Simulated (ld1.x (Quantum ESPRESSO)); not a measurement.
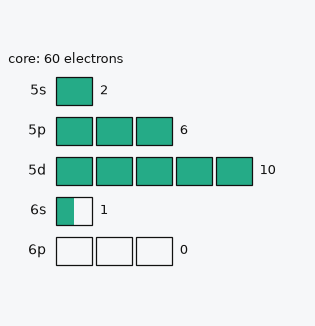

The valence shells of the reference configuration: a box for each of the 2l + 1 orbitals, shaded by the share of the shell that is filled, with the electron count at the right.

# Tl: pseudopotential generation

Thallium (Tl, Z = 81), core [Kr] 4d10 4f14, reference valence 5s2 5p6 5d10 6s1 6p0 (an ion of charge +2), valence charge 21. Level asked for: RRKJ potential, PBEsol, scalar-relativistic, made with ld1.x (Quantum ESPRESSO) 7.5.

### Input
```
 &input
   title='Tl', zed=81., rel=1, dft='PBESOL', iswitch=3,
   config='[Xe] 4f14 5d10 6s1 6p0',
   nld=3, rlderiv=1.60, eminld=-13.0, emaxld=5.0, deld=0.04
 /
 &inputp
   pseudotype=2, tm=.false., rho0=0.001, lloc=2,
   nlcc=.true., new_core_ps=.true.,
   file_pseudopw='Tl.UPF', file_wfcaegen='ae.wfc', file_wfcncgen='nc.wfc', file_beta='beta', file_chi='chi'
 /
3
5S  1  0   2.00   0.00  1.30  1.30  0.0
5P  2  1   6.00   0.00  1.45  1.45  0.0
5D  3  2  10.00   0.00  1.35  1.35  0.0
 &test
   configts(1)='5s2 5p6 5d10 6s1 6p0'
 /
```

Run as:
```bash
ld1.x < Tl.in > Tl.out
```

### Log
```
     Program LD1 v.7.5
     --------------------------- All-electron run ----------------------------

     Tl
     scalar relativistic calculation

     atomic number is 81.00
     dft =PBESOL   lsd =0 sic =0 latt =0  beta=0.20 tr2=1.0E-14
     Exchange-correlation= PBESOL
                           (   1   4  10   8   0   0   0)
     mesh =1281 r(mesh) = 100.03807 a.u. xmin = -7.00 dx = 0.01250
     1 Ry =  13.60569312 eV, c = 137.03599908

     n l     nl                  e(Ry)          e(Ha)          e(eV)
     1 0     1S 1( 2.00)     -6293.4769     -3146.7385    -85627.1157
     2 0     2S 1( 2.00)     -1121.6377      -560.8189    -15260.6590
     2 1     2P 1( 6.00)      -964.8304      -482.4152    -13127.1867
     3 0     3S 1( 2.00)      -268.7151      -134.3576     -3656.0558
     3 1     3P 1( 6.00)      -223.5971      -111.7986     -3042.1942
     4 0     4S 1( 2.00)       -60.9726       -30.4863      -829.5744
     4 1     4P 1( 6.00)       -46.1855       -23.0928      -628.3858
     3 2     3D 1(10.00)      -176.8825       -88.4412     -2406.6086
     5 0     5S 1( 2.00)       -10.9492        -5.4746      -148.9709
     5 1     5P 1( 6.00)        -6.9113        -3.4556       -94.0329
     4 2     4D 1(10.00)       -28.8690       -14.4345      -392.7825
     4 3     4F 1(14.00)        -9.7025        -4.8512      -132.0089
     5 2     5D 1(10.00)        -2.4396        -1.2198       -33.1918
     6 0     6S 1( 1.00)        -1.8686        -0.9343       -25.4241
     6 1     6P 1( 0.00)        -1.1731        -0.5866       -15.9613

     final scf error:  1.3E-15 reached in  33 iterations

     Etot =  -40479.031586 Ry,  -20239.515793 Ha, -550745.281671 eV

     Ekin =   45605.621498 Ry,   22802.810749 Ha,  620496.090783 eV
     Encl = -100875.038164 Ry,  -50437.519082 Ha,-1372474.813033 eV
     Eh   =   15535.152690 Ry,    7767.576345 Ha,  211366.520117 eV
     Exc  =    -744.767609 Ry,    -372.383805 Ha,  -10133.079538 eV

     normalization and overlap integrals

     s(1S/1S) =  1.000000  <r> =   0.0163  <r2> =    0.0004  r(max) =   0.0100
     s(2S/2S) =  1.000000  <r> =   0.0688  <r2> =    0.0056  r(max) =   0.0582
     s(2P/2P) =  1.000000  <r> =   0.0624  <r2> =    0.0048  r(max) =   0.0482
     s(3S/3S) =  1.000000  <r> =   0.1776  <r2> =    0.0361  r(max) =   0.1642
     s(3P/3P) =  1.000000  <r> =   0.1793  <r2> =    0.0373  r(max) =   0.1642
     s(4S/4S) =  1.000000  <r> =   0.3917  <r2> =    0.1731  r(max) =   0.3699
     s(4P/4P) =  1.000000  <r> =   0.4177  <r2> =    0.1983  r(max) =   0.3889
     s(3D/3D) =  1.000000  <r> =   0.1625  <r2> =    0.0309  r(max) =   0.1327
     s(5S/5S) =  1.000000  <r> =   0.8768  <r2> =    0.8618  r(max) =   0.8030
     s(5P/5P) =  1.000000  <r> =   1.0070  <r2> =    1.1450  r(max) =   0.9099
     s(4D/4D) =  1.000000  <r> =   0.4399  <r2> =    0.2234  r(max) =   0.3938
     s(4F/4F) =  1.000000  <r> =   0.4677  <r2> =    0.2629  r(max) =   0.3563
     s(5D/5D) =  1.000000  <r> =   1.3619  <r2> =    2.1591  r(max) =   1.1113
     s(6S/6S) =  1.000000  <r> =   2.2626  <r2> =    5.7473  r(max) =   1.9998
     s(6P/6P) =  1.000000  <r> =   2.8945  <r2> =    9.4406  r(max) =   2.5044

     ------------------------ End of All-electron run ------------------------

     --------------------- Generating NC pseudopotential ---------------------

      Generating local pot.: lloc=2, matching radius rcloc =   1.3500

      Computing core charge for nlcc:

       r > 0.70 : true rho core
      Core charge pseudized with two Bessel functions
      Integrated core pseudo-charge :  33.86

      Wfc   5S  rcut= 1.291  Estimated cut-off energy=       32.69 Ry
      Using 4 Bessel functions for this wfc, rho(0) = 0.001
      This function has    0 nodes for 0 < r <    1.291

      Wfc   5P  rcut= 1.463  Estimated cut-off energy=       85.87 Ry
      This function has    0 nodes for 0 < r <    1.463

       Warning: n=2, l=0 expected 1 nodes, found 2
       Setting wfc to zero for this iteration
       (This warning will only be printed once per wavefunction)

     ------------------- End of pseudopotential generation -------------------

     --------------------------- All-electron run ----------------------------

     Tl
     scalar relativistic calculation

     atomic number is 81.00
     dft =PBESOL   lsd =0 sic =0 latt =0  beta=0.20 tr2=1.0E-14
     Exchange-correlation= PBESOL
                           (   1   4  10   8   0   0   0)
     mesh =1281 r(mesh) = 100.03807 a.u. xmin = -7.00 dx = 0.01250
     1 Ry =  13.60569312 eV, c = 137.03599908

     n l     nl                  e(Ry)          e(Ha)          e(eV)
     1 0     1S 1( 2.00)     -6293.4769     -3146.7385    -85627.1157
     2 0     2S 1( 2.00)     -1121.6377      -560.8189    -15260.6590
     2 1     2P 1( 6.00)      -964.8304      -482.4152    -13127.1867
     3 0     3S 1( 2.00)      -268.7151      -134.3576     -3656.0558
     3 1     3P 1( 6.00)      -223.5971      -111.7986     -3042.1942
     4 0     4S 1( 2.00)       -60.9726       -30.4863      -829.5744
     4 1     4P 1( 6.00)       -46.1855       -23.0928      -628.3858
     3 2     3D 1(10.00)      -176.8825       -88.4412     -2406.6086
     5 0     5S 1( 2.00)       -10.9492        -5.4746      -148.9709
     5 1     5P 1( 6.00)        -6.9113        -3.4556       -94.0329
     4 2     4D 1(10.00)       -28.8690       -14.4345      -392.7825
     4 3     4F 1(14.00)        -9.7025        -4.8512      -132.0089
     5 2     5D 1(10.00)        -2.4396        -1.2198       -33.1918
     6 0     6S 1( 1.00)        -1.8686        -0.9343       -25.4241
     6 1     6P 1( 0.00)        -1.1731        -0.5866       -15.9613

     final scf error:  1.3E-15 reached in  33 iterations

     Etot =  -40479.031586 Ry,  -20239.515793 Ha, -550745.281671 eV

     Ekin =   45605.621498 Ry,   22802.810749 Ha,  620496.090783 eV
     Encl = -100875.038164 Ry,  -50437.519082 Ha,-1372474.813033 eV
     Eh   =   15535.152690 Ry,    7767.576345 Ha,  211366.520117 eV
     Exc  =    -744.767609 Ry,    -372.383805 Ha,  -10133.079538 eV

     normalization and overlap integrals

     s(1S/1S) =  1.000000  <r> =   0.0163  <r2> =    0.0004  r(max) =   0.0100
     s(2S/2S) =  1.000000  <r> =   0.0688  <r2> =    0.0056  r(max) =   0.0582
     s(2P/2P) =  1.000000  <r> =   0.0624  <r2> =    0.0048  r(max) =   0.0482
     s(3S/3S) =  1.000000  <r> =   0.1776  <r2> =    0.0361  r(max) =   0.1642
     s(3P/3P) =  1.000000  <r> =   0.1793  <r2> =    0.0373  r(max) =   0.1642
     s(4S/4S) =  1.000000  <r> =   0.3917  <r2> =    0.1731  r(max) =   0.3699
     s(4P/4P) =  1.000000  <r> =   0.4177  <r2> =    0.1983  r(max) =   0.3889
     s(3D/3D) =  1.000000  <r> =   0.1625  <r2> =    0.0309  r(max) =   0.1327
     s(5S/5S) =  1.000000  <r> =   0.8768  <r2> =    0.8618  r(max) =   0.8030
     s(5P/5P) =  1.000000  <r> =   1.0070  <r2> =    1.1450  r(max) =   0.9099
     s(4D/4D) =  1.000000  <r> =   0.4399  <r2> =    0.2234  r(max) =   0.3938
     s(4F/4F) =  1.000000  <r> =   0.4677  <r2> =    0.2629  r(max) =   0.3563
     s(5D/5D) =  1.000000  <r> =   1.3619  <r2> =    2.1591  r(max) =   1.1113
     s(6S/6S) =  1.000000  <r> =   2.2626  <r2> =    5.7473  r(max) =   1.9998
     s(6P/6P) =  1.000000  <r> =   2.8945  <r2> =    9.4406  r(max) =   2.5044

     ------------------------ End of All-electron run ------------------------

     Computing logarithmic derivative in   1.60692

       Warning: n=1, l=0 expected 0 nodes, found 2
       Setting wfc to zero for this iteration
       (This warning will only be printed once per wavefunction)

       Warning: n=2, l=1 expected 0 nodes, found 1
       Setting wfc to zero for this iteration
       (This warning will only be printed once per wavefunction)

 %%%%%%%%%%%%%%%%%%%%%%%%%%%%%%%%%%%%%%%%%%%%%%%%%%%%%%%%%%%%%%%%%%%%%%%%%%%%%%
     Error in routine run_pseudo (1):
     Errors in PS-KS equation
 %%%%%%%%%%%%%%%%%%%%%%%%%%%%%%%%%%%%%%%%%%%%%%%%%%%%%%%%%%%%%%%%%%%%%%%%%%%%%%

     stopping ...
```

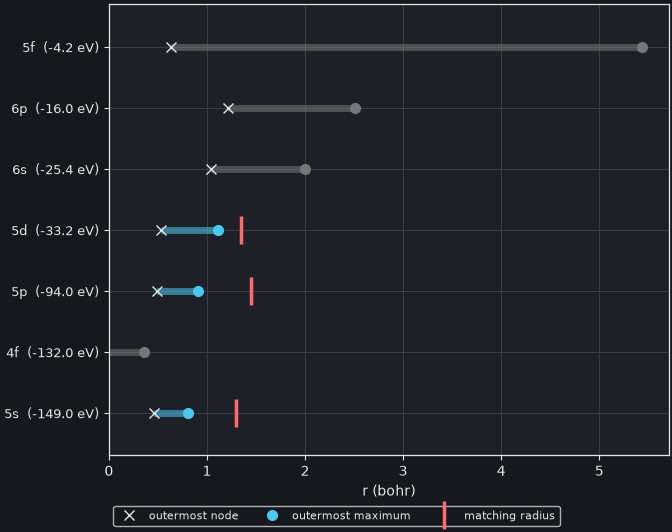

Outer shells of the all-electron reference atom: each bar runs from the outermost node (or the nucleus) to the outermost maximum of u(r); the tick is the radius chosen for the pseudo-wave. Shells without a tick have no pseudo-wave of their own. Levels, nodes and maxima are from ld1.x, scalar-relativistic.

- Radii against the shells: 5s: 1.30 bohr, outside the maximum; 5p: 1.45 bohr, outside the maximum; 5d: 1.35 bohr, outside the maximum.

### Outcome

- outcome: ended with an error
- hardware: 1 CPU thread, shared host

### Diagnosis

The generator stopped with the message “run_pseudo: Errors in PS-KS equation”. In words: the pseudo-atom solver did not find the valence states with the expected number of nodes, which is the usual sign of a ghost state.

Timing: the run behind this lasted 0.5 s of wall time on one thread (processor not recorded).
